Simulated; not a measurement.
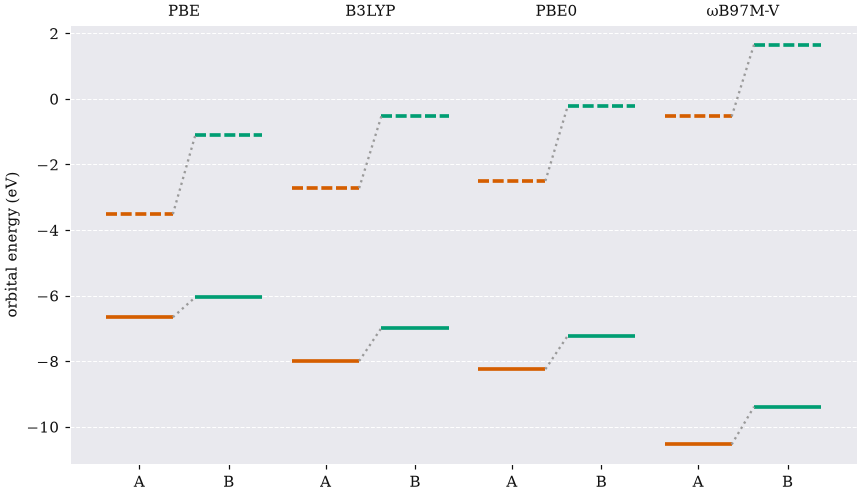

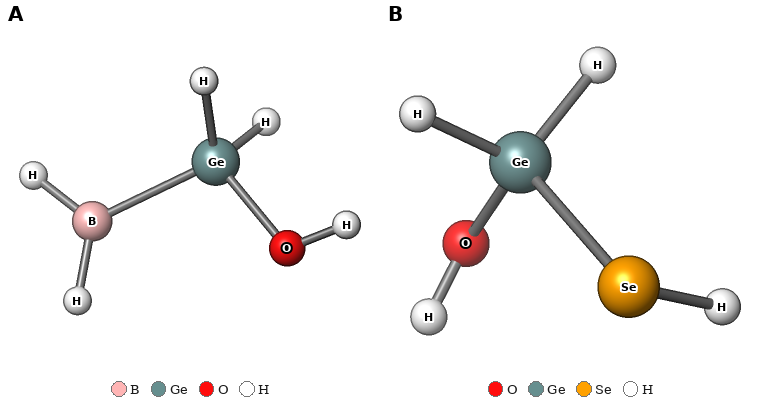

One change: A, BGeH₅O (SMILES [BH2][GeH2][OH]), becomes B, GeH₄SeO (SMILES [OH][GeH2][SeH]). BH₂ on Ge is replaced by SeH. HOMO (solid) and LUMO (dashed) computed in def2-TZVPP at PBE0-D4/def2-TZVP geometries, both minima by their frequencies, gas phase. Empty levels above zero depend strongly on the basis.

What does the change do to HOMO and LUMO?

PBE: the HOMO rises by 0.61 eV, the LUMO rises by 2.40 eV, and the separation goes from 3.14 to 4.94 eV. B3LYP: the HOMO rises by 1.02 eV, the LUMO rises by 2.21 eV, and the separation goes from 5.27 to 6.47 eV. PBE0: the HOMO rises by 1.02 eV, the LUMO rises by 2.29 eV, and the separation goes from 5.74 to 7.01 eV. ωB97M-V: the HOMO rises by 1.15 eV, the LUMO rises by 2.19 eV, and the separation goes from 10.00 to 11.05 eV.

Do the functionals agree on the effect?

They agree on the direction for both levels; the HOMO shift lies between 0.61 and 1.15 eV and the LUMO shift between 2.19 and 2.40 eV, while the separations themselves differ by up to 6.9 eV between functionals.
